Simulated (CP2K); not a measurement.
**RM1 run of C6H13Cl (2-chlorohexane)**

What is the energy difference between two shapes of C6H13Cl (2-chlorohexane) at RM1? 

The results are computed with CP2K 2026.2.

4 further runs of the same task are left out: 3 that didn't finish, 1 set aside as unsound or not needed.

**1. The structure to begin with**

The species is C6H13Cl (20 atoms), meant as a singlet with charge 0. As SMILES, `CCCCC(C)Cl`. The shape is that of a GFN2-xTB optimisation. This is one conformer, not always the lowest.

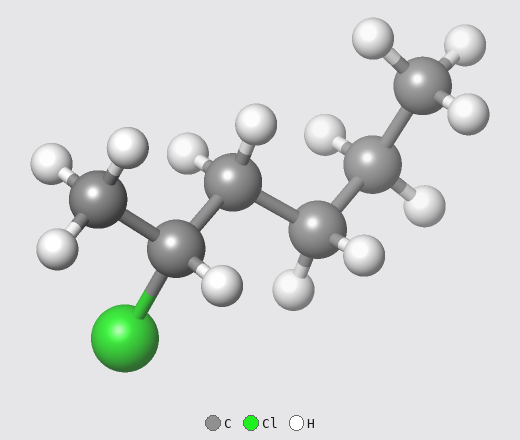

Viewed from a chosen angle; carbon grey, chlorine green, hydrogen white.

**2. Energy and forces at RM1**

Contents of gas.inp:

```
&GLOBAL
   PROJECT_NAME gas
   RUN_TYPE ENERGY_FORCE
   PRINT_LEVEL MEDIUM
&END

&FORCE_EVAL
   METHOD Quickstep
   &DFT
      CHARGE 0
      MULTIPLICITY 1
      ! Quickstep
      &QS
         METHOD RM1
         EPS_DEFAULT 1.0E-10
         &SE
            &COULOMB
               CUTOFF [angstrom] 50
               RC_RANGE [angstrom] 0
            &END
            &EXCHANGE
               CUTOFF [angstrom] 50
               RC_RANGE [angstrom] 0
            &END
         &END
      &END
      &POISSON
         PERIODIC NONE
         POISSON_SOLVER ANALYTIC
      &END
      ! SCF settings
      &SCF
         SCF_GUESS ATOMIC
         EPS_SCF 1.0E-07
         MAX_SCF 100
         ADDED_MOS 2
         &DIAGONALIZATION
            ALGORITHM STANDARD
         &END
         &MIXING
            METHOD DIRECT_P_MIXING
            ALPHA 0.4
         &END
      &END
      &PRINT
         &MOMENTS
            PERIODIC F
            REFERENCE COM
            MAX_MOMENT 1
         &END
         &MO ON
            ENERGIES T
            OCCUPATION_NUMBERS T
            NDIGITS 6
            &EACH
               QS_SCF 0
            &END
            ADD_LAST NUMERIC
         &END
         &HIRSHFELD OFF
         &END
      &END
   &END
   &SUBSYS
      ! vacuum box
      &CELL
         ABC [angstrom] 15.4 19.3 16
         PERIODIC NONE
      &END
      &COORD
         UNIT bohr
         C      0.0273254    -4.6125191    -2.2545944
         C      0.5207707    -3.9685760     0.5091111
         C      1.4685818    -1.2678928     0.9007569
         C     -0.5336587     0.7275824     0.3153575
         C      0.3864301     3.4061746     0.8212939
         C     -1.4966253     5.4012908    -0.0177634
         Cl     0.9470362     3.7984629     4.1532401
         H      1.7129989    -4.2769415    -3.3828365
         H     -1.5059794    -3.4807432    -3.0208217
         H     -0.4901383    -6.5927442    -2.4418474
         H      1.9415235    -5.2701249     1.2492790
         H     -1.2081208    -4.2489736     1.6005980
         H      3.1222811    -0.9463937    -0.2938524
         H      2.0610676    -1.0519160     2.8649571
         H     -2.2210896     0.3649817     1.4471145
         H     -1.0637646     0.6203971    -1.6760737
         H      2.2216754     3.7172992    -0.0763827
         H     -3.3070774     5.1157532     0.9122842
         H     -1.7714671     5.2822569    -2.0523560
         H     -0.8117319     7.2826076     0.4425361
      &END
      &TOPOLOGY
         &CENTER_COORDINATES
         &END
      &END
   &END
   ! extra output
   &PRINT
      &FORCES ON
      &END
   &END
&END
```

Started as:

```console
OMP_NUM_THREADS=1 cp2k.psmp -i gas.inp > gas.out 2>&1
```

Log:

```text
CP2K| version string:                                       CP2K version 2026.2
 CP2K| Input file name                                                   gas.inp

 GLOBAL| Basis set file name                                           BASIS_SET
 GLOBAL| Potential file name                                           POTENTIAL
 GLOBAL| Coordinate file name                                      __STD_INPUT__
 GLOBAL| Method name                                                        CP2K
 GLOBAL| Project name                                                        gas
 GLOBAL| Run type                                                   ENERGY_FORCE
 GLOBAL| FFT library                                                       FFTW3
 GLOBAL| Diagonalization library                                       ScaLAPACK
 GLOBAL| Global print level                                               MEDIUM
 GLOBAL| Total number of message passing processes                             1
 GLOBAL| Number of threads for this process                                    1
 GLOBAL| CPU model name                                                  UNKNOWN

 CELL| Volume [angstrom^3]:                                          4755.520000
 CELL| Vector a [angstrom]:      15.400     0.000     0.000   |a| =    15.400000
 CELL| Vector b [angstrom]:       0.000    19.300     0.000   |b| =    19.300000
 CELL| Vector c [angstrom]:       0.000     0.000    16.000   |c| =    16.000000
 CELL| Angle (b,c), alpha [degree]:                                    90.000000
 CELL| Angle (a,c), beta  [degree]:                                    90.000000
 CELL| Angle (a,b), gamma [degree]:                                    90.000000
 CELL| Numerically orthorhombic:                                             YES
 CELL| Periodicity                                                          NONE

 GENERATE|  Preliminary Number of Bonds generated:                             0
 GENERATE|  Achieved consistency in connectivity generation.

                                   2008 - 2015

 SEMIEMPIRICAL|                             Coulomb Integral cutoff/taper values
 SEMIEMPIRICAL| Cutoff [a.u.]                                             94.486
 SEMIEMPIRICAL| Taper  [a.u.]                                             94.486
 SEMIEMPIRICAL| Range  [a.u.]                                              0.000

 SEMIEMPIRICAL|                            Exchange Integral cutoff/taper values
 SEMIEMPIRICAL| Cutoff [a.u.]                                             94.486
 SEMIEMPIRICAL| Taper  [a.u.]                                             94.486
 SEMIEMPIRICAL| Range  [a.u.]                                              0.000

 ATOMIC KIND INFORMATION

  1. Atomic kind: C                                     Number of atoms:       6

     Orbital Basis Set                                             Carbon_STO-6G

       Number of orbital shell sets:                                           2
       Number of orbital shells:                                               2
       Number of primitive Cartesian functions:                               12
       Number of Cartesian basis functions:                                    4
       Number of spherical basis functions:                                    4
       Norm type:                                                              2

     AE Potential information for                                         Carbon
       Gaussian exponent of the core charge distribution:               3.373250
       Electronic configuration (s p d ...):                       2   2   0   0

  2. Atomic kind: Cl                                    Number of atoms:       1

     Orbital Basis Set                                           Chlorine_STO-6G

       Number of orbital shell sets:                                           2
       Number of orbital shells:                                               2
       Number of primitive Cartesian functions:                               12
       Number of Cartesian basis functions:                                    4
       Number of spherical basis functions:                                    4
       Norm type:                                                              2

     AE Potential information for                                       Chlorine
       Gaussian exponent of the core charge distribution:               2.040608
       Electronic configuration (s p d ...):                       2   5   0   0

  3. Atomic kind: H                                     Number of atoms:      13

     Orbital Basis Set                                           Hydrogen_STO-6G

       Number of orbital shell sets:                                           1
       Number of orbital shells:                                               1
       Number of primitive Cartesian functions:                                6
       Number of Cartesian basis functions:                                    1
       Number of spherical basis functions:                                    1
       Norm type:                                                              2

     AE Potential information for                                       Hydrogen
       Gaussian exponent of the core charge distribution:              12.500000
       Electronic configuration (s p d ...):                       1   0   0   0

 MOLECULE KIND INFORMATION

 All atoms are their own molecule, skipping detailed information

 TOTAL NUMBERS AND MAXIMUM NUMBERS

  Total number of            - Atomic kinds:                                   3
                             - Atoms:                                         20
                             - Shell sets:                                    27
                             - Shells:                                        27
                             - Primitive Cartesian functions:                162
                             - Cartesian basis functions:                     41
                             - Spherical basis functions:                     41

  Maximum angular momentum of the orbital basis functions:                     1

 MODULE QUICKSTEP: ATOMIC COORDINATES IN ANGSTROM

   Atom Kind Element         X             Y             Z       Z(eff)     Mass
      1    1 C     6      7.763355      7.026630      6.603080   4.0000  12.0107
      2    1 C     6      8.024475      7.367390      8.065570   4.0000  12.0107
      3    1 C     6      8.526035      8.796530      8.272820   4.0000  12.0107
      4    1 C     6      7.466495      9.852490      7.963040   4.0000  12.0107
      5    1 C     6      7.953385     11.269940      8.230770   4.0000  12.0107
      6    1 C     6      6.956915     12.325710      7.786760   4.0000  12.0107
[... 12 lines of this table left out ...]
     19    3 H     1      6.811475     12.262720      6.710100   1.0000   1.0079
     20    3 H     1      7.319345     13.321260      8.030340   1.0000   1.0079

 SCF PARAMETERS         Density guess:                                    ATOMIC
                        --------------------------------------------------------
                        max_scf:                                             100
                        max_scf_history:                                       0
                        max_diis:                                              4
                        --------------------------------------------------------
                        eps_scf:                                        1.00E-07
                        eps_scf_history:                                0.00E+00
                        eps_diis:                                       1.00E-01
                        eps_eigval:                                     1.00E-05
                        --------------------------------------------------------
                        level_shift [a.u.]:                             0.000000
                        added MOs                                         2    0
                        --------------------------------------------------------
                        Mixing method:                           DIRECT_P_MIXING
                        --------------------------------------------------------
                        No outer SCF

 PW_GRID| Information for grid number                                          1
 PW_GRID| Cutoff [a.u.]                                                      1.0
 PW_GRID| spherical cutoff:                                                   NO
 PW_GRID|   Bounds   1             -7       7                Points:          15
 PW_GRID|   Bounds   2             -9       8                Points:          18
 PW_GRID|   Bounds   3             -7       7                Points:          15
 PW_GRID| Volume element (a.u.^3)   7.924         Volume (a.u.^3)     32091.8401
 PW_GRID| Grid span                                                    FULLSPACE

 POISSON| Solver                                                        ANALYTIC
 POISSON| Periodicity                                                       NONE

 Extrapolation method: initial_guess

 Number of electrons:                                                         44
 Number of occupied orbitals:                                                 22
 Number of molecular orbitals:                                                24

 Number of orbital functions:                                                 41
 Number of independent orbital functions:                                     41

 SCF WAVEFUNCTION OPTIMIZATION

  Step     Update method      Time    Convergence         Total energy    Change
  ------------------------------------------------------------------------------
     1 P_Mix/Diag. 0.40E+00    0.0     0.82184345       -36.5171286959 -3.65E+01
     2 P_Mix/Diag. 0.40E+00    0.0     0.50378346       -40.4173458854 -3.90E+00
     3 P_Mix/Diag. 0.40E+00    0.0     0.32899497       -43.3426363883 -2.93E+00
     4 P_Mix/Diag. 0.40E+00    0.0     0.22430632       -45.3137869986 -1.97E+00
     5 P_Mix/Diag. 0.40E+00    0.0     0.15060776       -46.5764171369 -1.26E+00
     6 P_Mix/Diag. 0.40E+00    0.0     0.10952006       -47.3638284413 -7.87E-01
     7 P_Mix/Diag. 0.40E+00    0.0     0.08693779       -47.8475658757 -4.84E-01
     8 DIIS/Diag.  0.80E-02    0.0     0.12125520       -48.1421749238 -2.95E-01
     9 P_Mix/Diag. 0.40E+00    0.0     0.00086224       -48.5918744697 -4.50E-01
    10 DIIS/Diag.  0.10E-03    0.0     0.00092545       -48.5918754082 -9.38E-07
    11 DIIS/Diag.  0.21E-03    0.0     0.00040657       -48.5918780447 -2.64E-06
    12 DIIS/Diag.  0.25E-03    0.0     0.00022811       -48.5918774237  6.21E-07
    13 DIIS/Diag.  0.24E-03    0.0     0.00012740       -48.5918775839 -1.60E-07
    14 DIIS/Diag.  0.27E-03    0.0     0.00135726       -48.5918773017  2.82E-07
    15 DIIS/Diag.  0.22E-04    0.0     0.00004099       -48.5918788319 -1.53E-06
    16 DIIS/Diag.  0.10E-04    0.0     0.00002938       -48.5918788348 -2.93E-09
    17 DIIS/Diag.  0.22E-05    0.0     0.00000724       -48.5918788355 -6.26E-10
    18 DIIS/Diag.  0.46E-06    0.0     0.00000219       -48.5918788355 -3.90E-11
    19 DIIS/Diag.  0.12E-06    0.0     0.00000046       -48.5918788355 -5.61E-12
    20 DIIS/Diag.  0.52E-07    0.0     0.00000007       -48.5918788355 -2.56E-13

  *** SCF run converged in    20 steps ***

  Core-core repulsion energy [eV]:                           4401.32801141531945
  Core Hamiltonian energy [eV]:                             -2047.90835181246325
  Two-electron integral energy [eV]:                        -7351.34385381456104
  Electronic energy [eV]:                                   -5723.58027871974446

  Total energy [eV]:                                        -1322.25226730442455

  Atomic reference energy [eV]:                              1320.25466617126949
  Heat of formation [kcal/mol]:                               -46.06578012995931

 MO| EIGENVALUES AND OCCUPATION NUMBERS
 MO|
 MO|  Index      Eigenvalue [a.u.]        Eigenvalue [eV]             Occupation
 MO|      1              -1.468929             -39.971588               2.000000
 MO|      2              -1.322827             -35.995960               2.000000
 MO|      3              -1.209092             -32.901080               2.000000
 MO|      4              -1.054201             -28.686269               2.000000
 MO|      5              -0.915024             -24.899061               2.000000
 MO|      6              -0.805922             -21.930243               2.000000
[... 16 lines of this table left out ...]
 MO|     23               0.033759               0.918624               0.000000
 MO|     24               0.126617               3.445416               0.000000
 MO| Sum:                                                              44.000000
 MO| E(Fermi):           -0.398804 a.u.        -10.852022 eV
 MO| Band gap:            0.432563 a.u.         11.770646 eV

 POPULATION ANALYSIS

  # Atom   Element   Kind        Atomic population                    Net charge
       1      C         1                 4.177251                     -0.177251
       2      C         1                 4.116095                     -0.116095
       3      C         1                 4.126352                     -0.126352
       4      C         1                 4.149995                     -0.149995
       5      C         1                 3.920882                      0.079118
       6      C         1                 4.207696                     -0.207696
[... 12 lines of this table left out ...]
      19      H         3                 0.927089                      0.072911
      20      H         3                 0.914344                      0.085656
 # Total charge                          44.000000                      0.000000

 SE_DIPOLE| Dipole type                                             non-periodic
 SE_DIPOLE| Moment [a.u.]           0.21399009       0.15899237       0.87240508
 SE_DIPOLE| Moment [Debye]          0.54390851       0.40411826       2.21743231
 SE_DIPOLE| Derivative [a.u.]       0.00000000       0.00000000       0.00000000

 ENERGY| Total FORCE_EVAL ( QS ) energy [hartree]            -48.591878835513199

 FORCES| Atomic forces [hartree/bohr]
 FORCES|   Atom     x               y               z               |f|
 FORCES|      1  3.57499565E-03  5.83050018E-03  1.26309674E-02   1.43637273E-02
 FORCES|      2 -1.45867022E-03  1.03890332E-02 -9.50675151E-03   1.41576147E-02
 FORCES|      3 -9.51311487E-03  3.50884607E-04 -6.63606871E-03   1.16043045E-02
 FORCES|      4  7.75961727E-03  2.49360161E-03  6.97009877E-03   1.07243641E-02
 FORCES|      5 -6.11742986E-03 -5.55083201E-03 -1.71117795E-02   1.90012548E-02
 FORCES|      6  8.54661031E-03 -1.28945796E-02  7.40870165E-03   1.71523640E-02
[... 13 lines of this table left out ...]
 FORCES|     20  3.00709593E-04  8.01348624E-03  1.20235497E-03   8.10876349E-03
 FORCES| Sum    -1.05124243E-15  7.63278329E-16 -1.40165657E-15
 FORCES| Total atomic force                                       1.91111109E-15

 MEMORY| Estimated peak process memory [MiB]                                 139

 -------------------------------------------------------------------------------
 ----                             MULTIGRID INFO                            ----
 -------------------------------------------------------------------------------
 total grid count     :           930              cutoff [a.u.]            1.00

 -------------------------------------------------------------------------------
 -                                                                             -
 -                                T I M I N G                                  -
 -                                                                             -
 -------------------------------------------------------------------------------
 SUBROUTINE                       CALLS  ASD         SELF TIME        TOTAL TIME
                                MAXIMUM       AVERAGE  MAXIMUM  AVERAGE  MAXIMUM
 CP2K                                 1  1.0    0.004    0.004    0.087    0.087
 qs_forces                            1  2.0    0.000    0.000    0.075    0.075
 qs_energies                          1  3.0    0.000    0.000    0.069    0.069
 scf_env_do_scf                       1  4.0    0.000    0.000    0.066    0.066
 scf_env_do_scf_inner_loop           20  5.0    0.005    0.005    0.066    0.066
 qs_scf_new_mos                      20  6.0    0.000    0.000    0.040    0.040
 calculate_dm_sparse                 20  7.0    0.000    0.000    0.021    0.021
 cp_dbcsr_plus_fm_fm_t               20  8.0    0.000    0.000    0.021    0.021
 rebuild_ks_matrix                   21  6.9    0.000    0.000    0.020    0.020
 build_se_fock_matrix                21  7.9    0.000    0.000    0.020    0.020
 qs_ks_update_qs_env                 20  6.0    0.000    0.000    0.018    0.018
 dbcsr_multiply_generic              20  9.0    0.001    0.001    0.016    0.016
 build_fock_matrix_coulomb           21  8.9    0.007    0.007    0.013    0.013
 eigensolver_simple                  20  7.0    0.001    0.001    0.007    0.007
 make_m2s                            40 10.0    0.000    0.000    0.007    0.007
 -------------------------------------------------------------------------------

 -------------------------------------------------------------------------------
```

Wall time 0.48 s (1 thread of Arm Neoverse N1, shared host); peak memory 0.14 GiB.

[end of part 1 of 2]
